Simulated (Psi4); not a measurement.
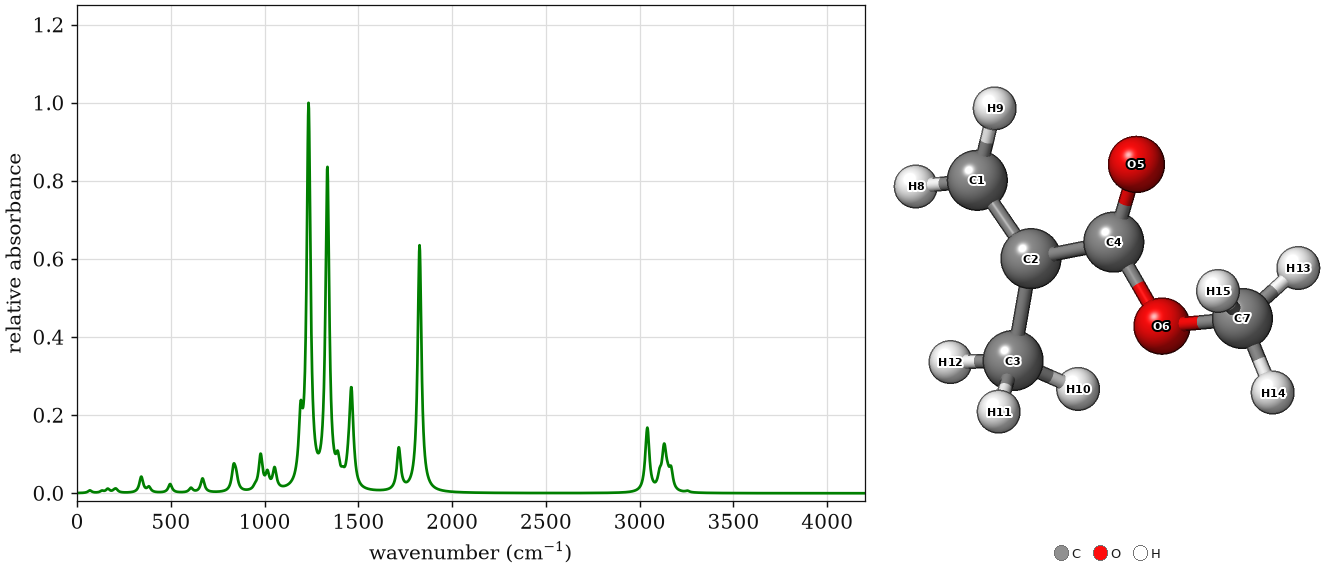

Infrared spectrum of C₅H₈O₂, SMILES C=C(C)C(=O)OC. Unscaled harmonic wavenumbers and double-harmonic intensities, B3LYP/def2-SVP (dispersion D3(BJ)) in Psi4, at a geometry relaxed at this level, isolated molecule. Modes within 2 cm⁻¹ of each other count as one line, with their intensities summed. Lorentzian lines of 24 cm⁻¹ full width. Close modes add up in the curve.

Which is the highest mode?

3254.6 cm⁻¹ (1.0 km/mol), a very weak line.

Which lines are the most intense?

1234.2 cm⁻¹ (262.7 km/mol), 1334.4 cm⁻¹ (220.2 km/mol) and 1826.0 cm⁻¹ (170.4 km/mol).

List the modes.

| cm⁻¹ | km/mol |
| --- | --- |
| 67.6 | 1.8 |
| 132.4 | 1.3 |
| 163.3 | 2.6 |
| 197.6 | 1.0 |
| 207.2 | 2.2 |
| 341.9 | 11.0 |
| 382.5 | 3.7 |
| 402.5 | 0.0 |
| 495.8 | 6.0 |
| 606.9 | 3.1 |
| 668.8 | 9.7 |
| 834.4 | 15.2 |
| 847.2 | 9.1 |
| 949.3 | 2.2 |
| 978.5 | 24.4 |
| 1014.5 | 10.8 |
| 1052.9 | 14.2 |
| 1057.5 | 0.3 |
| 1172.9 | 0.8 |
| 1191.8 | 41.8 |
| 1234.2 | 262.7 |
| 1334.4 | 220.2 |
| 1389.8 | 14.5 |
| 1416.5 | 4.4 |
| 1446.1 | 7.8 |
| 1456.1 (×2) | 7.5 |
| 1462.7 | 59.9 |
| 1477.4 | 3.3 |
| 1715.3 | 29.2 |
| 1826.0 | 170.4 |
| 3036.0 | 13.4 |
| 3042.2 | 33.1 |
| 3106.3 | 9.0 |
| 3127.6 | 16.8 |
| 3134.4 | 14.0 |
| 3148.8 | 6.3 |
| 3167.1 | 13.1 |
| 3254.6 | 1.0 |

Note: double-zeta basis; one conformer of a flexible molecule.

Run time: the Psi4 run behind this (15 atoms in its input) needed 18 min (wall time) on one thread of AMD EPYC 9R45 (Zen 5). Launch command: `psi4 input.in input.out -n 1`. The host was shared with other jobs.
